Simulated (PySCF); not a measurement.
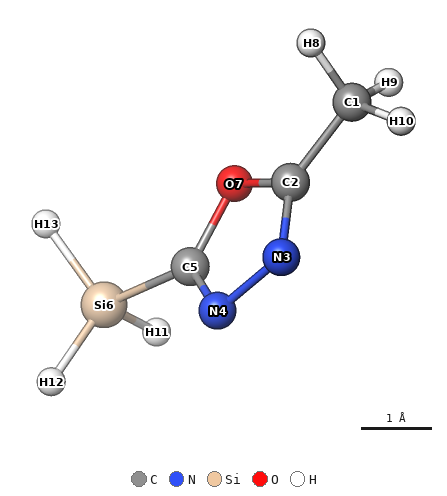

*The input geometry (ball-and-stick view, seen at a tilt; atoms are numbered from 1 in the order of the input).*

# Run report: C3H6N2OSi, excited-state calculation

- system: C3H6N2OSi, SMILES Cc1nnc([SiH3])o1
- method: TDA PBE0/6-31G, vertical, gas phase, core orbitals frozen in the response (PySCF 2.14.0)

The geometry comes from this level: GFN2-xTB. It belongs to a series of runs on one base structure; here: PBE0/6-31G; 12 states, TDA; aux def2-qzvpp-jkfit.

**Input**
```
{"job": {"kind": "uv", "xc": "PBE0", "basis": "6-31G", "nstates": 12, "ntriplets": 0, "tda": true, "scf": {"aux": "def2-qzvpp-jkfit"}}, "charge": 0, "multiplicity": 1}
C     -2.544183     0.100416     0.402526
C     -1.204032    -0.169109    -0.156946
N     -0.914399    -0.827948    -1.230682
N      0.428320    -0.814167    -1.354075
C      0.908239    -0.150753    -0.352552
Si     2.704021     0.198645     0.064889
O     -0.089516     0.292126     0.455053
H     -2.807666     1.146782     0.251250
H     -2.549440    -0.103191     1.471488
H     -3.269666    -0.528784    -0.103018
H      3.072271    -0.674585     1.180798
H      3.488062    -0.068366    -1.132605
H      2.773601     1.599420     0.486146
```

The first line tells a small driver script what to run in PySCF; the rest is the geometry in Å.

Run on 1 CPU thread, shared host.

Command:
```bash
OMP_NUM_THREADS=1 python <driver script> task.json out
```

**Output**
```
final grid: 110976 points
cycle   1  E = -591.4059180690  dE =  1.365e+00  |g| = 4.926e-01  |ddm| = 3.791e+00
cycle   2  E = -591.3596932068  dE =  4.622e-02  |g| = 7.099e-01  |ddm| = 1.274e+00
cycle   3  E = -591.4666105077  dE = -1.069e-01  |g| = 8.663e-02  |ddm| = 6.394e-01
cycle   4  E = -591.4674256332  dE = -8.151e-04  |g| = 6.491e-02  |ddm| = 1.287e-01
cycle   5  E = -591.4683193342  dE = -8.937e-04  |g| = 1.672e-02  |ddm| = 7.463e-02
cycle   6  E = -591.4683786485  dE = -5.931e-05  |g| = 1.830e-03  |ddm| = 1.429e-02
cycle   7  E = -591.4683794844  dE = -8.358e-07  |g| = 6.628e-04  |ddm| = 2.999e-03
cycle   8  E = -591.4683795780  dE = -9.361e-08  |g| = 2.990e-04  |ddm| = 8.973e-04
cycle   9  E = -591.4683795979  dE = -1.992e-08  |g| = 4.745e-05  |ddm| = 3.219e-04
cycle  10  E = -591.4683795985  dE = -6.171e-10  |g| = 1.370e-05  |ddm| = 7.775e-05
converged SCF energy = -591.4683795985

Static polarisability (au): isotropic 62.878, principal 43.645 60.294 84.695

Singlet excitations
state   eV       nm        f      main configurations
  1   5.3388    232.2   0.00032   H->L 0.99
  2   6.7177    184.6   0.01565   H-2->L 0.96
  3   6.9299    178.9   0.20843   H->L+1 0.45, H-1->L 0.44
  4   6.9670    178.0   0.24139   H-1->L 0.48, H->L+1 0.31, H->L+2 0.15
  5   7.5765    163.6   0.03575   H->L+2 0.77, H->L+1 0.20
  6   7.8502    157.9   0.00148   H-1->L+2 0.69, H-1->L+1 0.27
  7   7.9432    156.1   0.02245   H-3->L 0.39, H-1->L+1 0.37, H-1->L+2 0.18
  8   8.1327    152.5   0.00031   H-2->L+1 0.76, H-2->L+2 0.20
  9   8.3028    149.3   0.01124   H->L+3 0.95
 10   8.5914    144.3   0.00018   H-1->L+3 0.88
 11   8.7086    142.4   0.00328   H-4->L 0.51, H-5->L 0.27, H-6->L 0.18
 12   8.8273    140.5   0.01632   H-6->L 0.60, H-4->L 0.23
```

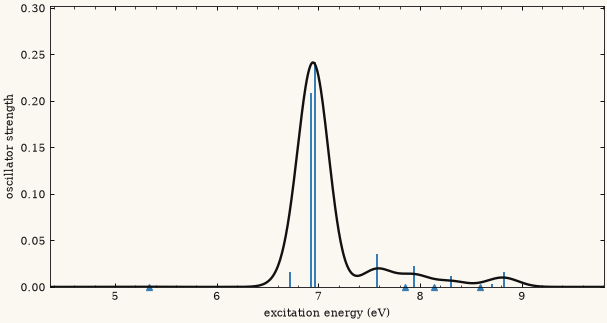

*Computed excitations as sticks (degenerate states added up, dark ones marked on the axis), with a Gaussian envelope of 0.35 eV full width at half maximum, scaled to the tallest.*

Of the 12 states the lowest lies at 5.34 eV (f = 0.000); the strongest line is at 6.97 eV, or 178 nm (f = 0.241).

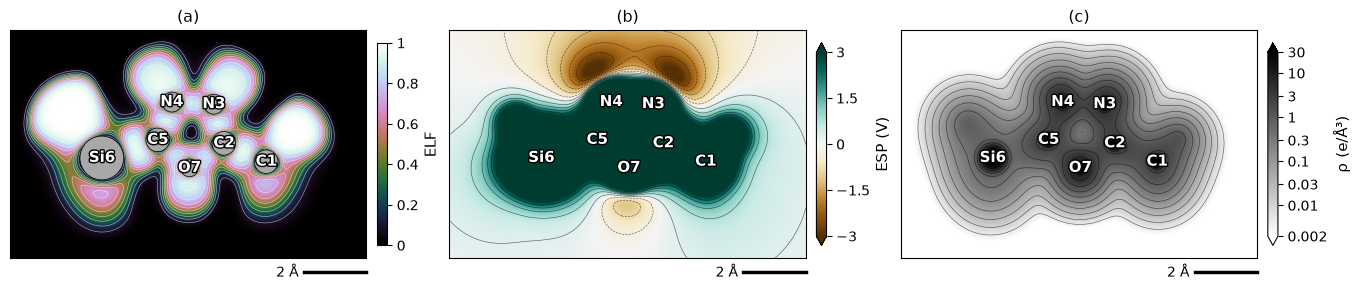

*(a) electron localisation function; (b) molecular electrostatic potential; (c) electron density on the plane of atoms Si6, C5 and O7. Grey discs, where drawn, cover atomic cores.*

C–O (1.35 Å): ρ at the midpoint is about 2.2 e/Å³, with its minimum of 1.8 e/Å³ about 0.5 Å from C; the ELF peaks at about 0.85 between the atoms, which marks a shared but strongly polarised pair. C–C (1.48 Å): ρ is about 1.7 e/Å³ halfway; the ELF peaks at about 0.95 between the atoms (a covalent bond).

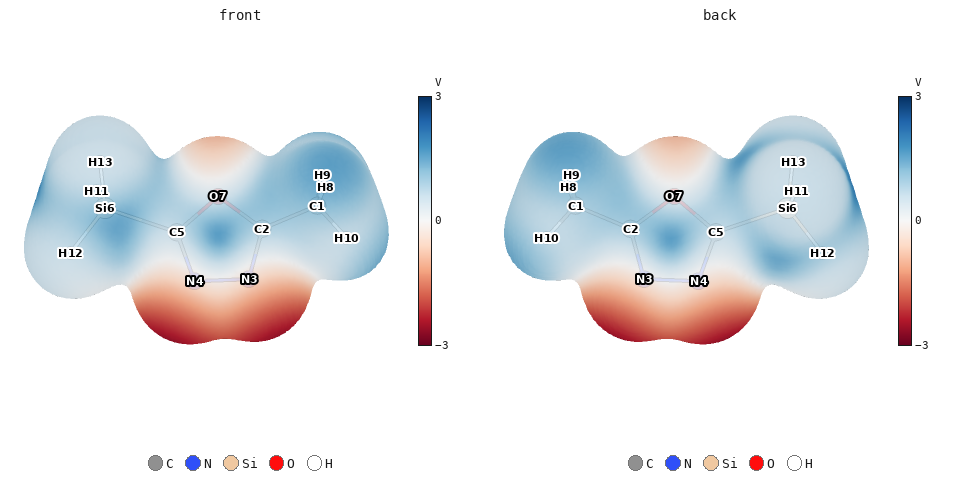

*The electrostatic potential painted on the density surface at 0.004 e/bohr³, seen at a tilt and from behind; red is negative and blue positive.*

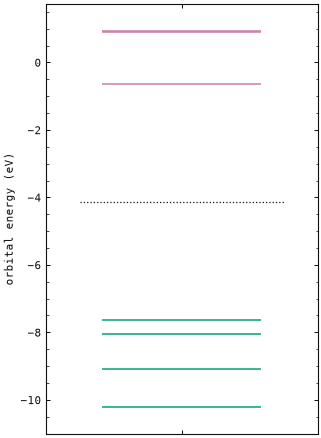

*Orbital energies near the frontier; the dotted line parts filled from empty levels, and levels within 0.02 eV of each other stand side by side.*

Highest filled −7.63 eV, lowest empty −0.65 eV, 6.98 eV apart.

**Key numbers**

```csv
quantity,value
outcome,converged
total energy,−591.468380 hartree
HOMO,−7.63 eV
LUMO,−0.65 eV
dipole moment,3.40 D
mean polarisability,62.88 a.u.
lowest excitation,5.34 eV
wall time,18 s
peak memory,0.51 GiB
```

**Notes**

Settings noted for this run: PBE0/6-31G; 12 states, TDA; aux def2-qzvpp-jkfit.

Hardware: one thread of Intel Xeon Platinum 8488C. The machine was shared with other jobs.
